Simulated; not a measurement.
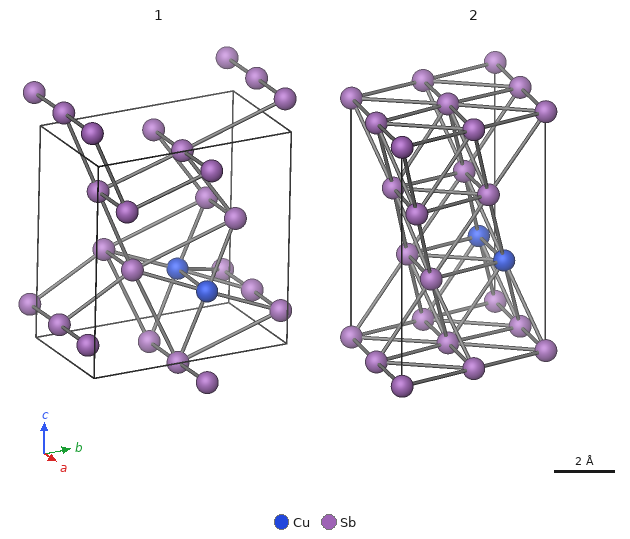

Two geometries of a crystal of CuSb5 (a generated structure, set up in P1) (coarse preliminary run), drawn at one scale. One is the start of a relaxation, the other its converged end. A ball-and-stick model of the cell of the calculation, seen slightly off an axis.

The calculation used DFT PBE, scalar-relativistic, plane waves, PAW. (plane-wave cutoff 420 eV; k-point mesh 2 × 2 × 2; occupations gaussian; smearing width 0.1 eV; mesh shifted by (0.5, 0.5, 0.5); no spin polarisation; cell and atoms relaxed; force threshold 0.04 eV/Å; at most 50 steps)

> Which geometry has the lower energy?

Structure 1 is the relaxed one. Case: elements placed on the fcc lattice at random. The atom that moves furthest relative to the cell is a Cu atom (1.60 Å along [1 −2 −1]). By element the largest moves are Cu 1.60 Å, Sb 1.28 Å. The drawn cell changes as follows: a 6.735 → 6.067 Å (−9.9 %), b 6.735 → 7.806 Å (+15.9 %), c 8.248 → 7.328 Å (−11.2 %), α 90.0° → 89.0°, β 90.0° → 88.4°, γ 120.0° → 105.7°; the volume changes by +3.0 %. Among the contacts that change: Cu–Sb 3.361 → 5.824 Å, Cu–Sb 3.387 → 5.654 Å, Sb–Sb 3.340 → 5.491 Å, Sb–Sb 3.387 → 5.482 Å. Near contacts open, among them: Sb–Sb (3.34 → 5.39 Å). Bond angles that change, for instance: Cu–Sb–Sb 59.4° → 135.5°, Cu–Sb–Sb 60.8° → 134.6°, Sb–Sb–Sb 119.2° → 179.9°. The space group, which depends on the tolerance, stays P1 (No. 1). The energy falls by 502 meV per atom in 28 accepted moves (32 points after the start). The largest force component goes from 0.55 to 0.018 eV/Å. The pressure goes from −2.60 to 0.02 GPa. The line search rejected the trial steps at points 18, 28 of the run, counted from 0. The SCF was repeated twice at an unchanged geometry on a basis and grid sized afresh for the cell, which shifted the energy by 6.5 meV per atom at most. The run took 6.3 min on 4 threads of Intel(R) Xeon(R) Processor @ 2.50GHz (Skylake/Cascade Lake) (shared host), peak memory 1 GiB.

Limits of the set-up: the k-point mesh may be coarse for a cell with partly filled bands.
